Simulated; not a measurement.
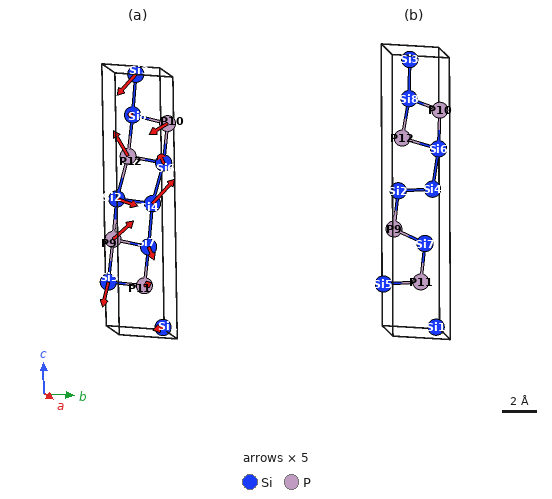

The structure of crystalline Si2P (a generated structure, set up in P1) (coarse preliminary run) before (left) and after (right) a relaxation, at one scale. The red arrows give the displacements (the part carried along by the change of the cell is left out), 5 times their true length.

Style: ball-and-stick. Shown: the cell of the calculation, slightly off an axis.

All numbers below come from DFT PBE, scalar-relativistic, plane waves, PAW. (plane-wave cutoff 420 eV; k-point mesh 6 × 6 × 1; occupations gaussian; smearing width 0.1 eV; no spin polarisation; cell and atoms relaxed; force threshold 0.04 eV/Å; at most 70 steps)

What changed between the two?

Answer. The energy falls by 38.1 meV per atom in 12 accepted moves (16 points after the start). Largest force component: 0.29 eV/Å at the start, 0.037 eV/Å at the end. Pressure: 0.42 GPa at the start and 0.05 GPa at the end. The line search rejected the trial steps at points 2, 10, 13 of the run, counted from 0. The SCF was repeated once at an unchanged geometry on a basis and grid sized afresh for the cell, which shifted the energy by 0.6 meV per atom at most. The atom that moves furthest relative to the cell is Si4 (0.41 Å roughly along [2 3 1]). Largest moves by element: Si 0.41 Å, P 0.36 Å. Cell: a 3.518 → 3.509 Å (−0.3 %), b 3.520 → 3.508 Å (−0.3 %), c 15.470 → 16.616 Å (+7.4 %), α 96.0° → 94.4°, β 94.3° → 96.7°, γ 90.1° → 94.2°. Volume +6.3 %. Among the contacts that change: Si5–P9 2.548 → 3.295 Å, Si4–Si7 2.583 → 3.251 Å, Si3–P11 3.007 → 3.543 Å, Si2–P12 2.670 → 3.186 Å. Among the angles between lasting bonds that change: P9–Si7–P9 177.9° → 156.5°, Si7–P9–Si7 177.9° → 156.5°, Si2–Si4–Si6 81.6° → 102.1°. The space group, which depends on the tolerance, stays P1 (No. 1).

Time and hardware: the PBE cell relaxation behind this (12 atoms in its input) took 4.9 min of wall time on one thread of AMD EPYC 7R43 (Zen 3), with a peak memory of 0.46 GiB. Launch command: `dft run input.yaml --threads 1 --pin off --max-ram 2560MiB --backend cpu --events-out ev --progress --plain --runs-dir out`. The host was shared, so the time is rough. The program was a development build.
